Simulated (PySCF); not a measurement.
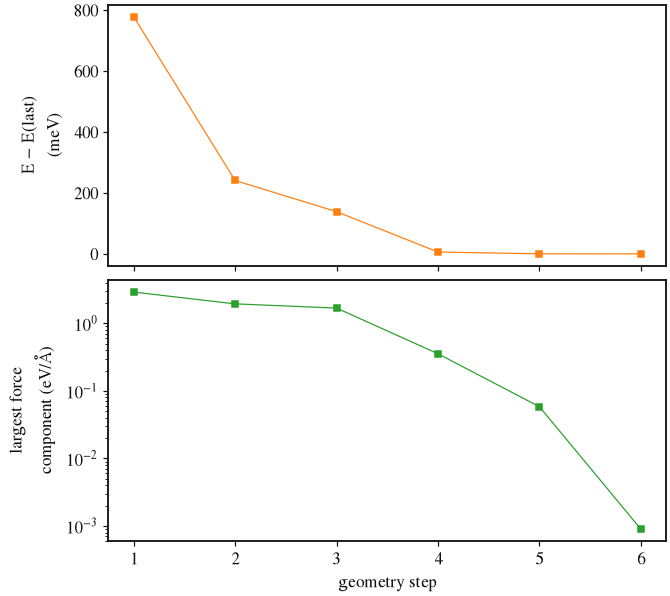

History of a geometry optimisation. The start has point group C2v, which is kept. A held symmetry can leave a saddle point.

NoO2- molecule (charge −1), multiplicity 2; UKS-based PBE, No Stuttgart RSC 1997 with ECP60, O def2-SVP; non-relativistic Hamiltonian with scalar-relativistic core potentials; density fitting in PySCF.

### How did the optimisation end?

The optimisation met its thresholds at geometry 6, counting the start as the first. The energy fell by about 780 meV from the first step to the last. The largest force component goes from about 2.9 eV/Å at the start to 9 × 10⁻⁴ eV/Å at the end.

Run time: the PySCF run behind this (3 atoms in its input) took 34 s of wall time on 4 threads (processor not recorded).
